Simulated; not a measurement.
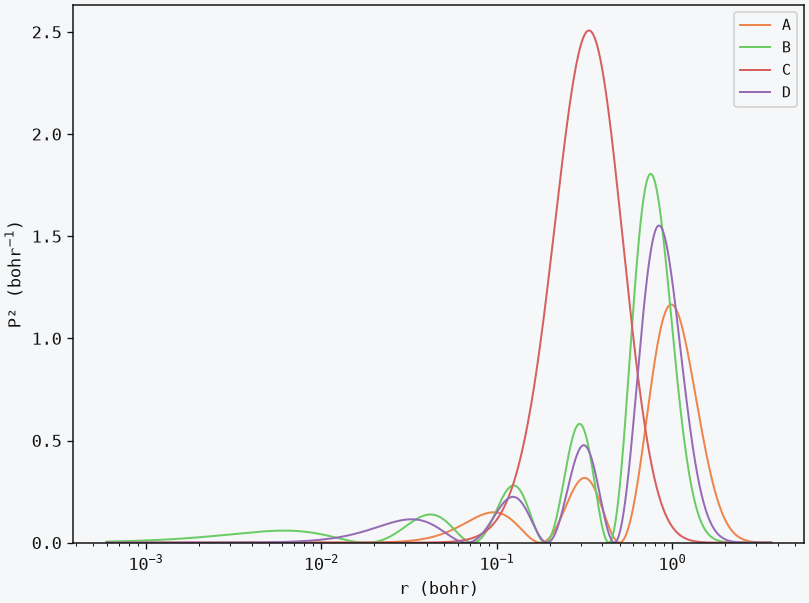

The polonium ion Po⁶⁺ in the configuration [Xe] 4f14 5d10. All numbers are computed, not measured: scalar-relativistic Kohn-Sham, SCAN, spin-polarised, spherical densities, finite nucleus (the in-house radial solver).

The plot shows the radial probability densities P² of 5s, 5p, 4f and 5d.

Q: Which curve belongs to which orbital?

Answer: A is 5d; B is 5s; C is 4f; D is 5p. 4f: outer maximum at 0.335 bohr, ⟨r⟩ = 0.429 bohr, 0 nodes, eigenvalue −244.7 eV; 5s: outer maximum at 0.753 bohr, ⟨r⟩ = 0.811 bohr, 4 nodes, eigenvalue −244.3 eV; 5p: outer maximum at 0.840 bohr, ⟨r⟩ = 0.917 bohr, 3 nodes, eigenvalue −177.8 eV; 5d: outer maximum at 0.987 bohr, ⟨r⟩ = 1.13 bohr, 2 nodes, eigenvalue −101.8 eV.

Time and hardware: the run behind this needed 0.31 s of wall time on one thread (processor not recorded).
